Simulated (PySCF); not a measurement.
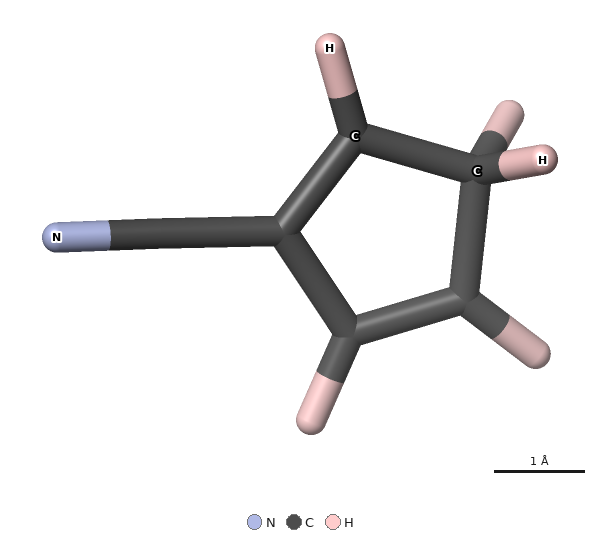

*The structure as given in the input (stick view, seen at a tilt).*

**C$_{6}$H$_{5}$N: single-point calculation**

C$_{6}$H$_{5}$N, computed with CCSD/3-21G, RHF (PySCF 2.14.0).

The geometry comes from this level: PBE0-D4/def2-TZVP.

**Input file (input.py)**
```python
# N#CC1=CCC=C1
from pyscf import gto, scf, cc

mol = gto.M(
    atom='''
N      1.679400    -6.152192     1.910513
C      1.123631    -4.137177     1.302210
C      0.463172    -1.660313     0.512305
C     -0.949965     0.002835     1.827743
C     -1.186748     2.365370     0.325789
C      0.281002     1.818106    -2.017472
C      1.232290    -0.523454    -1.893128
H     -1.780311    -0.308592     3.666636
H     -3.171149     2.818149    -0.078613
H     -0.438794     4.004141     1.355878
H      0.514006     3.141670    -3.555331
H      2.378976    -1.472853    -3.292281
''',
    verbose=3,
    max_memory=1860,
    spin=0,
    unit='bohr',
    basis='3-21g',
)

myscf = scf.RHF(mol)
myscf.conv_tol = 1e-10
myscf.kernel()
if not myscf.converged:
    myscf = myscf.newton().run(myscf.mo_coeff, myscf.mo_occ)

mycc = cc.CCSD(myscf, frozen=7)
mycc.kernel()
etot = mycc.e_tot
print('E(%s) = %.9f' % ('CCSD', etot))
dip = myscf.dip_moment()
pop, q = myscf.mulliken_pop()
```

Hardware: 1 thread of Intel Xeon @ 2.50GHz (Skylake/Cascade Lake), 189 GiB of memory available, shared host.

Run as:
```bash
OMP_NUM_THREADS=1 python input.py
```

**The program's output**
```
converged SCF energy = -282.935721001569
E(CCSD) = -283.6105326616046  E_corr = -0.6748116600356058
E(CCSD) = -283.610532662
Dipole moment(X, Y, Z, Debye): -1.47844,  4.53953, -0.93808
 ** Mulliken pop  **
pop of  0 N 1s            1.99232
pop of  0 N 2s            0.42118
pop of  0 N 3s            1.53356
pop of  0 N 2px           0.48078
pop of  0 N 2py           0.69283
pop of  0 N 2pz           0.47874
pop of  0 N 3px           0.60286
pop of  0 N 3py           0.71873
pop of  0 N 3pz           0.59332
pop of  1 C 1s            1.98860
pop of  1 C 2s            0.43549
pop of  1 C 3s            0.55363
pop of  1 C 2px           0.46400
pop of  1 C 2py           0.69581
pop of  1 C 2pz           0.47059
pop of  1 C 3px           0.49113
pop of  1 C 3py           0.09911
pop of  1 C 3pz           0.50119
pop of  2 C 1s            1.98818
pop of  2 C 2s            0.39724
pop of  2 C 3s            0.78107
pop of  2 C 2px           0.50720
pop of  2 C 2py           0.55983
pop of  2 C 2pz           0.56962
pop of  2 C 3px           0.52336
pop of  2 C 3py           0.30066
pop of  2 C 3pz           0.41263
pop of  3 C 1s            1.98851
pop of  3 C 2s            0.39593
pop of  3 C 3s            0.92162
pop of  3 C 2px           0.45759
pop of  3 C 2py           0.56169
pop of  3 C 2pz           0.55772
pop of  3 C 3px           0.46891
pop of  3 C 3py           0.28872
pop of  3 C 3pz           0.50581
pop of  4 C 1s            1.98953
pop of  4 C 2s            0.35023
pop of  4 C 3s            1.13584
pop of  4 C 2px           0.55167
pop of  4 C 2py           0.55768
pop of  4 C 2pz           0.53743
pop of  4 C 3px           0.55099
pop of  4 C 3py           0.43162
pop of  4 C 3pz           0.40122
pop of  5 C 1s            1.98828
pop of  5 C 2s            0.39182
pop of  5 C 3s            0.90918
pop of  5 C 2px           0.46275
pop of  5 C 2py           0.59252
pop of  5 C 2pz           0.53588
pop of  5 C 3px           0.48368
pop of  5 C 3py           0.37244
pop of  5 C 3pz           0.47056
pop of  6 C 1s            1.98838
pop of  6 C 2s            0.39634
pop of  6 C 3s            0.89321
pop of  6 C 2px           0.47606
pop of  6 C 2py           0.59026
pop of  6 C 2pz           0.53282
pop of  6 C 3px           0.55868
pop of  6 C 3py           0.33351
pop of  6 C 3pz           0.41273
pop of  7 H 1s            0.46733
pop of  7 H 2s            0.26822
pop of  8 H 1s            0.45123
pop of  8 H 2s            0.28578
pop of  9 H 1s            0.45125
pop of  9 H 2s            0.28574
pop of  10 H 1s           0.46845
pop of  10 H 2s           0.28561
pop of  11 H 1s           0.46762
pop of  11 H 2s           0.27332
 ** Mulliken atomic charges  **
charge of    0N =     -0.51431
charge of    1C =      0.30044
charge of    2C =     -0.03977
charge of    3C =     -0.14649
charge of    4C =     -0.50621
charge of    5C =     -0.20713
charge of    6C =     -0.18199
charge of    7H =      0.26445
charge of    8H =      0.26299
charge of    9H =      0.26302
charge of   10H =      0.24594
charge of   11H =      0.25907
```

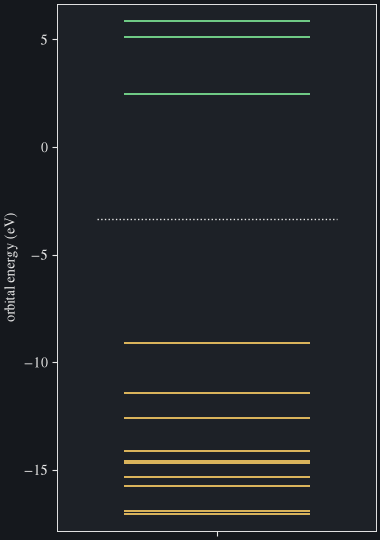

*Orbital energies near the frontier (SCF reference); the dotted line parts filled from empty levels, and levels within 0.02 eV of each other stand side by side.*

Highest filled −9.11 eV, lowest empty 2.44 eV, 11.55 eV apart.

**Results in brief**

```csv
quantity,value
outcome,converged
total energy,−283.610533 hartree
SCF energy,−282.935721 hartree
correlation energy,−0.674812 hartree
basis functions,73
T1 diagnostic,0.011
HOMO of the SCF reference,−9.11 eV
LUMO of the SCF reference,2.44 eV
wall time,15 s
peak memory,0.31 GiB
```
